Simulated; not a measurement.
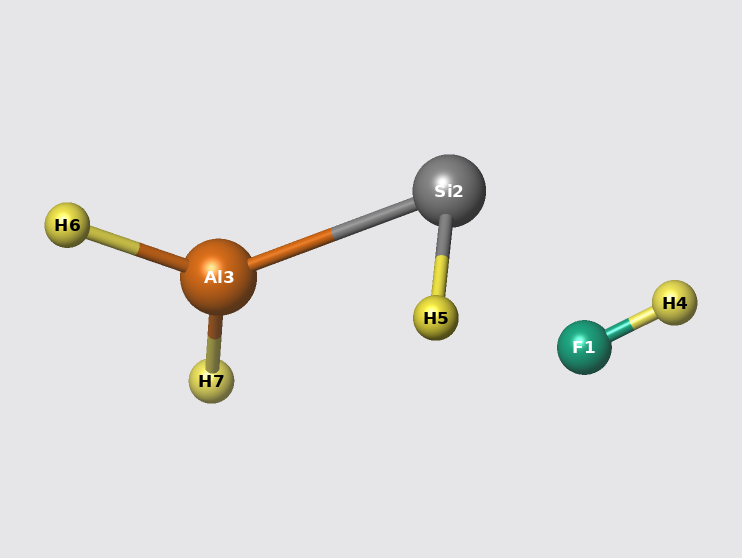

Atoms carry their numbers in the input. The geometry was computed by an optimisation with PBE0-D4/def2-TZVP. No frequency run is at hand to confirm it as a minimum.

Give these bond angles: Al3–Si2–H5, Si2–Al3–H6, Si2–Al3–H7, H6–Al3–H7.

| angle | degrees |
| --- | --- |
| Al3–Si2–H5 | 86.6 |
| Si2–Al3–H6 | 119.6 |
| Si2–Al3–H7 | 123.0 |
| H6–Al3–H7 | 117.4 |

Timing: the PBE0-D4/def2-TZVP run behind this (7 atoms in its input) took 28 s on 2 threads of Arm Neoverse V2. The host was shared, and the program was a development build.
